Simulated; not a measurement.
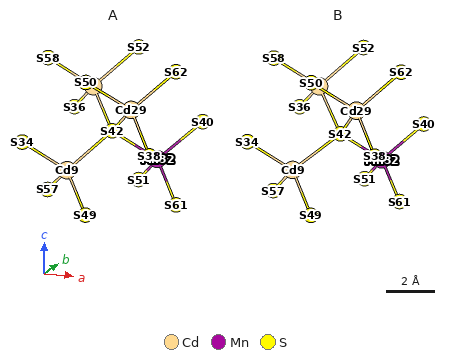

Two geometries of a defect cell of composition Cd31MnS32 (cell charge +1), drawn at one scale. One is the start of a relaxation, the other its converged end. Style: ball-and-stick. Shown: the atoms within 4.2 Å of the atom that moves most (axes of the cell of the calculation (origin shifted)), slightly off an axis.

Method: DFT, PBEsol, PAW, plane waves. Settings: plane-wave cutoff 420 eV; k-point mesh 1 × 1 × 1; mesh shifted by (0.25, 0.25, 0.25); collinear spin; atoms relaxed in a fixed cell; force threshold 0.03 eV/Å; at most 80 steps.

Q: Which one is relaxed?

A: Structure B is the relaxed one. The energy falls by 0.630 eV per cell of the calculation in 3 geometry steps. Largest force component: 0.78 eV/Å at the start, 0.012 eV/Å at the end. The atom that moves furthest is an S atom (0.21 Å along [2 2 −3]). By element the largest moves are S 0.21 Å, Cd 0.06 Å, Mn 0.03 Å. The lattice vectors keep their values. Near-neighbour distances that change, for instance: Mn–S 2.528 → 2.320 Å, Mn–S 2.504 → 2.338 Å, Cd–S 2.492 → 2.578 Å, Cd–S 2.563 → 2.511 Å. Among the angles between lasting bonds that change: Cd–S–Cd 110.2° → 105.3°, S–Cd–S 108.4° → 113.1°, Cd–S–Mn 108.5° → 113.2°. The run took 7.5 s on 1 × NVIDIA GB200 with 8 threads of Arm Neoverse-V2, peak memory 2.2 GiB.

Limits of the set-up: the cell is charged, on a uniform background, and energies carry no finite-size correction.
